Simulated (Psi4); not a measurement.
**Single-point calculation, with input and output: SnNH3Cl**

- system: SnNH3Cl, multiplicity 2, SMILES [NH2][SnH][Cl]
- method: B3LYP/def2-TZVPP, UKS, core potentials def2 (Psi4 1.11)

The geometry comes from this level: PBE0-D4/def2-TZVP.

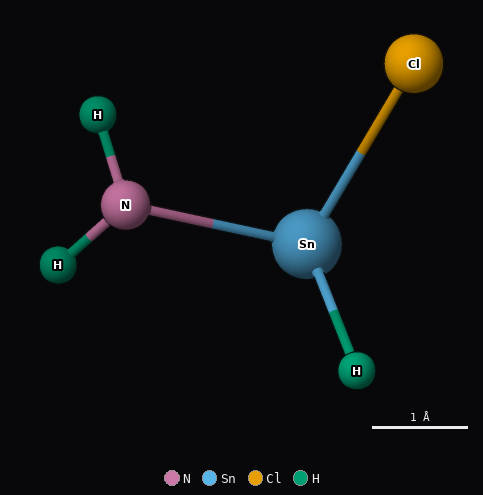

The structure (ball-and-stick view, seen on its broad side). Sticks mark near contacts.

**The input (clh3nsn.py)**
```python
import psi4

psi4.set_memory('1600 MB')
psi4.set_num_threads(1)
psi4.core.set_output_file('run.log', False)

geom = psi4.geometry("""
0 2
N     -0.560800     0.198400    -0.887000
Sn     0.076500    -0.457900     0.930400
Cl     2.396400    -0.597000     0.564900
H     -0.144200    -0.292200    -1.669500
H     -1.565100     0.217700    -1.018700
H     -0.160700     0.866800     2.033800
symmetry c1
""")

psi4.set_options({
    'basis': 'def2-TZVPP',
    'reference': 'uks',
    'scf_type': 'df',
    'guess': 'modhuckel',
})

energy_value, wavefunction = psi4.energy("B3LYP", molecule=geom, return_wfn=True)
print(f'total energy {energy_value:.8f} hartree = {energy_value * 27.211386:.5f} eV')
```

Run as:
```bash
python clh3nsn.py
```

**Log**
```
=> Loading Basis Set <=

    Name: DEF2-TZVPP
    Role: ORBITAL
    Keyword: BASIS

    !!!  WARNING: ECP capability is in beta. Please check occupations closely.  !!!

         ---------------------------------------------------------
                                   SCF
                              UKS Reference
                        1 Threads,   1525 MiB Core
         ---------------------------------------------------------

  ==> Geometry <==

    Molecular point group: c1
    Full point group: C1

    Geometry (in Angstrom), charge = 0, multiplicity = 2:

       Center              X                  Y                   Z               Mass
    ------------   -----------------  -----------------  -----------------  -----------------
         N           -1.045008730240     0.618434439622    -1.574797058168    14.003074004430
         SN          -0.407708730240    -0.037865560378     0.242602941832   119.902201630000
         CL           1.912191269760    -0.176965560378    -0.122897058168    34.968852682000
         H           -0.628408730240     0.127834439622    -2.357297058168     1.007825032230
         H           -2.049308730240     0.637734439622    -1.706497058168     1.007825032230
         H           -0.644908730240     1.286834439622     1.346002941832     1.007825032230

  Running in c1 symmetry.

  Rotational constants: A =      0.29093  B =      0.09671  C =      0.07433 [cm^-1]
  Rotational constants: A =   8721.89863  B =   2899.34362  C =   2228.28167 [MHz]
  Nuclear repulsion =  174.918358267021830

  Charge       = 0
  Multiplicity = 2
  Electrons    = 49
  Nalpha       = 25
  Nbeta        = 24

  ==> Algorithm <==

  SCF Algorithm Type is DF.
  DIIS enabled.
  MOM disabled.
  Fractional occupation disabled.
  Guess Type is MODHUCKEL.
  Energy threshold   = 1.00e-06
  Density threshold  = 1.00e-06
  Integral threshold = 1.00e-12

  ==> Primary Basis <==

  Basis Set: DEF2-TZVPP
    Blend: DEF2-TZVPP
    Number of shells: 59
    Number of basis functions: 165
    Number of Cartesian functions: 188
    Spherical Harmonics?: true
    Max angular momentum: 3

  Core potential: DEF2-TZVPP
    Number of shells: 4
    Number of ECP primitives: 18
    Number of ECP core electrons: 28
    Max angular momentum: 3

  ==> DFT Potential <==

   => LibXC <=

    Version 7.1.2

   => Composite Functional: B3LYP <=

    B3LYP Hyb-GGA Exchange-Correlation Functional

    Deriv               =              1
    GGA                 =           TRUE
    Meta                =          FALSE

    Exchange Hybrid     =           TRUE
    MP2 Hybrid          =          FALSE

   => Exchange Functionals <=

    0.0800   Slater exchange
    0.7200         Becke 88

   => Exact (HF) Exchange <=

    0.2000               HF

   => Correlation Functionals <=

    0.1900   Vosko, Wilk & Nusair (VWN5_RPA)
    0.8100   Lee, Yang & Parr

   => LibXC Density Thresholds  <==

    XC_HYB_GGA_XC_B3LYP:  1.00E-15

   => Molecular Quadrature <=

    Radial Scheme          =       TREUTLER
    Pruning Scheme         =           NONE
    Nuclear Scheme         =       TREUTLER

    Blocking Scheme        =         OCTREE
    BS radius alpha        =              1
    Pruning alpha          =              1
    Radial Points          =             75
    Spherical Points       =            302
    Total Points           =         130632
    Total Blocks           =           1064
    Max Points             =            256
    Max Functions          =            162
    Weights Tolerance      =       1.00E-15

   => Loading Basis Set <=

    Name: (DEF2-TZVPP AUX)
    Role: JKFIT
    Keyword: DF_BASIS_SCF

  ==> Integral Setup <==

  DFHelper Memory: AOs need 0.100 GiB; user supplied 0.673 GiB.
  SCF_SUBTYPE=INCORE selected. In-core MEM_DF algorithm will be used.
  Using in-core AOs.

  ==> MemDFJK: Density-Fitted J/K Matrices <==

    J tasked:                   Yes
    K tasked:                   Yes
    wK tasked:                   No
    Memory [MiB]:               689
    Algorithm:                 Core
    Schwarz Cutoff:           1E-12
    Mask sparsity (%):       5.6860
    Fitting Condition:        1E-10

   => Auxiliary Basis Set <=

  Basis Set: (DEF2-TZVPP AUX)
    Blend: DEF2-UNIVERSAL-JKFIT
    Number of shells: 127
    Number of basis functions: 477
    Number of Cartesian functions: 617
    Spherical Harmonics?: true
    Max angular momentum: 5

  Cached 100.0% of DFT collocation blocks in 0.444 [GiB].

  Minimum eigenvalue in the overlap matrix is 1.1289061439E-03.
  Reciprocal condition number of the overlap matrix is 1.7564905365E-04.
    Using symmetric orthogonalization.

  ==> Pre-Iterations <==

 WARNING: Atomic UHF is not converging! Try casting from a smaller basis or call Rob at CCMST.
   -------------------------------------------------------
    Irrep   Nso     Nmo     Nalpha   Nbeta   Ndocc  Nsocc
   -------------------------------------------------------
     A        165     165      25      24      24       1
   -------------------------------------------------------
    Total     165     165      25      24      24       1
   -------------------------------------------------------

  ==> Iterations <==

                           Total Energy        Delta E     RMS |[F,P]|

   @DF-UKS iter   1:  -729.64095373377086   -7.29641e+02   1.33727e-02 ADIIS/DIIS
   @DF-UKS iter   2:  -730.76264364049007   -1.12169e+00   6.03981e-03 ADIIS/DIIS
   @DF-UKS iter   3:  -730.20082179376766    5.61822e-01   8.14225e-03 ADIIS/DIIS
   @DF-UKS iter   4:  -731.15478748645967   -9.53966e-01   2.03657e-03 ADIIS/DIIS
   @DF-UKS iter   5:  -731.20928449341886   -5.44970e-02   5.23847e-04 ADIIS/DIIS
   @DF-UKS iter   6:  -731.21195714528278   -2.67265e-03   1.94405e-04 ADIIS/DIIS
   @DF-UKS iter   7:  -731.21237349338526   -4.16348e-04   6.71463e-05 DIIS
   @DF-UKS iter   8:  -731.21243420881308   -6.07154e-05   2.68780e-05 DIIS
   @DF-UKS iter   9:  -731.21244652297651   -1.23142e-05   7.27277e-06 DIIS
   @DF-UKS iter  10:  -731.21244745226375   -9.29287e-07   2.10150e-06 DIIS
   @DF-UKS iter  11:  -731.21244754583597   -9.35722e-08   7.62583e-07 DIIS
  Energy and wave function converged.

  ==> Post-Iterations <==

   Electrons on quadrature grid:
      Nalpha   =   24.9999962080 ; deviation = -3.792e-06
      Nbeta    =   23.9999984260 ; deviation = -1.574e-06
      Ntotal   =   48.9999946340 ; deviation = -5.366e-06

   @Spin Contamination Metric:   5.654618231E-03
   @S^2 Expected:                7.500000000E-01
   @S^2 Observed:                7.556546182E-01
   @S   Expected:                5.000000000E-01
   @S   Observed:                5.000000000E-01

    Orbital Energies [Eh]
    ---------------------

    Alpha Occupied:

       1A   -101.495544     2A    -14.326085     3A     -9.428444
       4A     -7.187773     5A     -7.182840     6A     -7.182365
       7A     -5.116569     8A     -3.458901     9A     -3.456933
      10A     -3.453901    11A     -1.046892    12A     -1.042606
      13A     -1.040256    14A     -1.037553    15A     -1.036455
      16A     -0.855421    17A     -0.790065    18A     -0.512335
      19A     -0.497921    20A     -0.380008    21A     -0.357588
      22A     -0.326652    23A     -0.310126    24A     -0.304135
      25A     -0.223507

    Alpha Virtual:

      26A     -0.029997    27A     -0.013125    28A      0.029984
      29A      0.054241    30A      0.074309    31A      0.088214
      32A      0.125389    33A      0.128123    34A      0.166381
      35A      0.182643    36A      0.205466    37A      0.211588
      38A      0.256526    39A      0.295325    40A      0.316437
      41A      0.319265    42A      0.360184    43A      0.372561
      44A      0.384751    45A      0.407374    46A      0.427128
      47A      0.438734    48A      0.463816    49A      0.474871
      50A      0.479411    51A      0.497147    52A      0.511208
      53A      0.544700    54A      0.556189    55A      0.593603
      56A      0.646668    57A      0.671107    58A      0.684697
      59A      0.733051    60A      0.793028    61A      0.822927
      62A      0.832434    63A      0.912731    64A      0.927769
      65A      0.934759    66A      0.961034    67A      0.982002
      68A      0.991274    69A      1.008704    70A      1.036706
      71A      1.039821    72A      1.070402    73A      1.085847
      74A      1.106985    75A      1.130228    76A      1.215252
      77A      1.230855    78A      1.272465    79A      1.444260
      80A      1.499736    81A      1.521741    82A      1.557621
      83A      1.582030    84A      1.656864    85A      1.748216
      86A      1.761889    87A      1.843034    88A      1.866259
      89A      1.881354    90A      2.060368    91A      2.077474
      92A      2.087762    93A      2.100722    94A      2.106609
      95A      2.129114    96A      2.135214    97A      2.149113
      98A      2.178726    99A      2.198481   100A      2.247864
     101A      2.252095   102A      2.270638   103A      2.353526
     104A      2.376181   105A      2.410611   106A      2.428289
     107A      2.492761   108A      2.505629   109A      2.534171
     110A      2.603365   111A      2.681024   112A      2.802594
     113A      2.926508   114A      3.119431   115A      3.165678
     116A      3.208983   117A      3.216438   118A      3.250470
     119A      3.301836   120A      3.344107   121A      3.357046
     122A      3.432226   123A      3.483805   124A      3.560865
     125A      3.593446   126A      3.737513   127A      3.761567
     128A      3.790160   129A      3.807061   130A      3.837738
     131A      3.866918   132A      3.919974   133A      3.948274
     134A      4.064410   135A      4.233463   136A      4.365730
     137A      4.441338   138A      4.455442   139A      4.554511
     140A      4.727118   141A      4.756094   142A      4.948379
     143A      5.385720   144A      5.441803   145A      5.472865
     146A      5.624342   147A      5.674952   148A      5.921161
     149A      6.376207   150A      6.411614   151A      8.056133
     152A      8.063216   153A      8.132736   154A      8.149492
     155A      8.188953   156A     10.707482   157A     10.715074
     158A     10.887187   159A     24.936057   160A     32.210927
     161A     36.317679   162A     36.853197   163A     36.988362
     164A     37.067871   165A    112.871850

    Beta Occupied:

       1A   -101.494788     2A    -14.320616     3A     -9.427767
       4A     -7.186176     5A     -7.181981     6A     -7.181754
       7A     -5.114644     8A     -3.457336     9A     -3.453931
      10A     -3.453365    11A     -1.044459    12A     -1.039928
      13A     -1.036685    14A     -1.035499    15A     -1.033619
      16A     -0.842602    17A     -0.785595    18A     -0.499173
      19A     -0.494516    20A     -0.370182    21A     -0.342973
      22A     -0.316454    23A     -0.306653    24A     -0.280428

    Beta Virtual:

      25A     -0.140117    26A     -0.022024    27A     -0.006422
      28A      0.043507    29A      0.059453    30A      0.077635
      31A      0.091456    32A      0.129332    33A      0.132915
      34A      0.173740    35A      0.191470    36A      0.209470
      37A      0.222474    38A      0.260632    39A      0.302353
      40A      0.321735    41A      0.327776    42A      0.364148
      43A      0.377252    44A      0.388813    45A      0.412778
      46A      0.431045    47A      0.441261    48A      0.468017
      49A      0.479235    50A      0.483392    51A      0.502883
      52A      0.518360    53A      0.549386    54A      0.560788
      55A      0.601405    56A      0.657337    57A      0.679274
      58A      0.694894    59A      0.740729    60A      0.798460
      61A      0.829291    62A      0.842289    63A      0.916895
      64A      0.935907    65A      0.939072    66A      0.969433
      67A      0.985582    68A      1.000408    69A      1.016616
      70A      1.049704    71A      1.054125    72A      1.081291
      73A      1.093703    74A      1.113396    75A      1.139035
      76A      1.222151    77A      1.232704    78A      1.277952
      79A      1.456215    80A      1.505282    81A      1.527329
      82A      1.566364    83A      1.587564    84A      1.664730
      85A      1.749790    86A      1.763988    87A      1.846484
      88A      1.868520    89A      1.884920    90A      2.067187
      91A      2.081460    92A      2.092478    93A      2.102382
      94A      2.109050    95A      2.131942    96A      2.140206
      97A      2.152701    98A      2.184638    99A      2.205376
     100A      2.250482   101A      2.253693   102A      2.276726
     103A      2.358510   104A      2.382570   105A      2.415808
     106A      2.434565   107A      2.499795   108A      2.511098
     109A      2.540181   110A      2.611314   111A      2.699931
     112A      2.807472   113A      2.932834   114A      3.123403
     115A      3.171891   116A      3.215974   117A      3.234459
     118A      3.267869   119A      3.302498   120A      3.345210
     121A      3.374682   122A      3.449838   123A      3.494145
     124A      3.564632   125A      3.598758   126A      3.745420
     127A      3.781631   128A      3.800099   129A      3.813275
     130A      3.862892   131A      3.880632   132A      3.925230
     133A      3.954271   134A      4.073250   135A      4.236875
     136A      4.366710   137A      4.454781   138A      4.478297
     139A      4.564158   140A      4.745324   141A      4.769149
     142A      4.961903   143A      5.389971   144A      5.452804
     145A      5.478036   146A      5.628513   147A      5.685818
     148A      5.922558   149A      6.378976   150A      6.416029
     151A      8.056775   152A      8.063983   153A      8.134124
     154A      8.150291   155A      8.190255   156A     10.709353
     157A     10.715670   158A     10.889254   159A     24.937222
     160A     32.216673   161A     36.317919   162A     36.855074
     163A     36.990417   164A     37.067809   165A    112.860435

    Final Occupation by Irrep:
              A
    DOCC [    24 ]
    SOCC [     1 ]
    NA   [    25 ]
    NB   [    24 ]

  @DF-UKS Final Energy:  -731.21244754583597

   => Energetics <=

    Nuclear Repulsion Energy =            174.9183582670218300
    One-Electron Energy =               -1437.2888582691300599
    Two-Electron Energy =                 575.1615366789076234
    DFT Exchange-Correlation Energy =     -44.0034842226353433
    Empirical Dispersion Energy =           0.0000000000000000
    VV10 Nonlocal Energy =                  0.0000000000000000
    Total Energy =                       -731.2124475458359711

  UHF NO Occupations:
  HONO-2 :   23  A 1.9990380
  HONO-1 :   24  A 1.9984391
  HONO-0 :   25  A 1.0000000
  LUNO+0 :   26  A 0.0015609
  LUNO+1 :   27  A 0.0009620
  LUNO+2 :   28  A 0.0001326
  LUNO+3 :   29  A 0.0000609

Computation Completed

Properties will be evaluated at   0.000000,   0.000000,   0.000000 [a0]

Properties computed using the SCF density matrix

 Multipole Moments:

 ------------------------------------------------------------------------------------
     Multipole            Electronic (a.u.)      Nuclear  (a.u.)        Total (a.u.)
 ------------------------------------------------------------------------------------

 L = 1.  Multiply by 2.5417464519 to convert [e a0] to [Debye]
 Dipole X            :        -25.6276010           24.3774145           -1.2501865
 Dipole Y            :         -5.0938604            4.7998808           -0.2939795
 Dipole Z            :         19.6678920          -19.8295687           -0.1616767
 Magnitude           :                                                    1.2944225

 ------------------------------------------------------------------------------------

	total time  =         13 seconds =       0.22 minutes
```

**Standard output**
```
total energy -731.21244755 hartree = -19897.30416 eV
```

**Results in brief**

| quantity | value |
| --- | --- |
| outcome | converged |
| total energy | −731.212448 hartree |
| basis functions | 165 |
| ⟨S²⟩ | 0.756 |
| dipole moment | 3.29 D |
| hardware | 1 thread of Intel Xeon (Granite Rapids), 128 GiB of memory available, shared host |
| wall time | 16 s |
| peak memory | 0.77 GiB |
